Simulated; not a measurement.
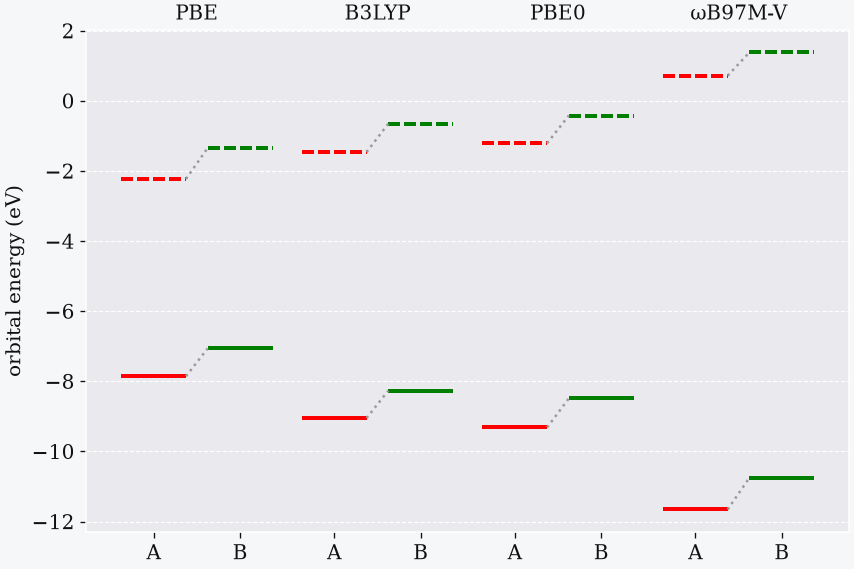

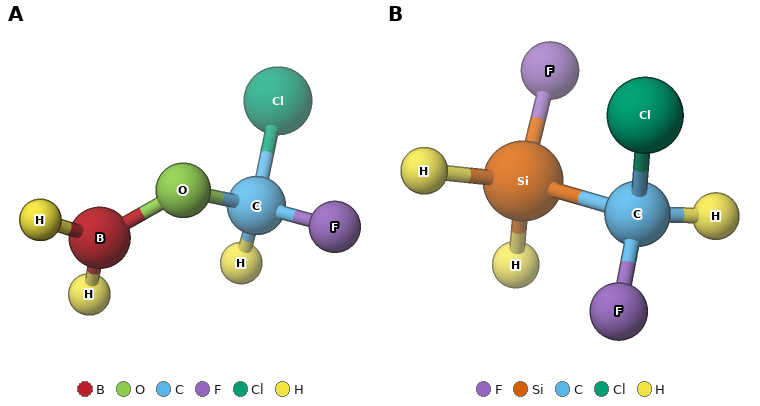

One change: A, CH₃BClFO (SMILES BO[C@H](F)Cl), becomes B, CH₃ClF₂Si (SMILES F[SiH2][C@H](F)Cl). BH₂O (bound through O) on C is replaced by SiH₂F (bound through Si). HOMO (solid) and LUMO (dashed) computed in def2-TZVPP at PBE0-D4/def2-TZVP geometries, both minima by their frequencies, gas phase. Empty levels above zero depend strongly on the basis.

Question: What does the change do to HOMO and LUMO?

Answer: PBE: the HOMO rises by 0.79 eV, the LUMO rises by 0.88 eV, and the separation goes from 5.63 to 5.72 eV. B3LYP: the HOMO rises by 0.78 eV, the LUMO rises by 0.81 eV, and the separation goes from 7.59 to 7.61 eV. PBE0: the HOMO rises by 0.82 eV, the LUMO rises by 0.79 eV, and the separation goes from 8.11 to 8.07 eV. ωB97M-V: the HOMO rises by 0.91 eV, the LUMO rises by 0.66 eV, and the separation goes from 12.37 to 12.13 eV.

Question: Do the functionals agree on the effect?

Answer: They agree on the direction for both levels; the HOMO shift lies between 0.78 and 0.91 eV and the LUMO shift between 0.66 and 0.88 eV, while the separations themselves differ by up to 6.7 eV between functionals.

Known limits of this run: one conformer of each flexible molecule.
